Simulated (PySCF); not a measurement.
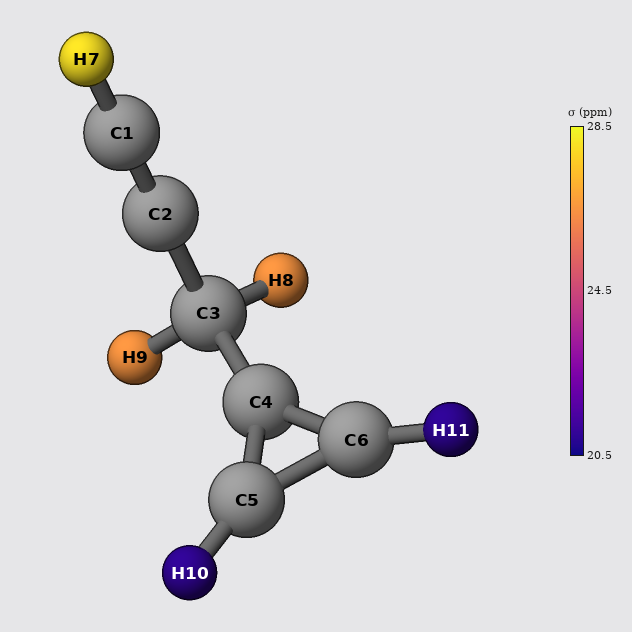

Atoms are coloured by their isotropic NMR shieldings (H only, the others grey). Charge +1, singlet. Computed geometry: PBE0-D3(BJ)/def2-SVP optimisation. No frequency run is at hand to confirm it as a minimum. Method: GIAO PBE/pcSseg-2 NMR shielding, non-relativistic, gas phase (PySCF 2.14.0).

Give the isotropic NMR shieldings of the H atoms atom by atom.

| atom | σ (ppm) |
| --- | --- |
| H7 | 28.06 |
| H8 | 26.49 |
| H9 | 26.48 |
| H10 | 21.02 |
| H11 | 21.00 |

Time and hardware: the PBE/pcSseg-2 NMR shielding run behind this (11 atoms in its input) needed 38 s (wall time) on one thread of Intel Xeon 6975P-C, with a peak memory of 0.84 GiB. The host was shared with other jobs.
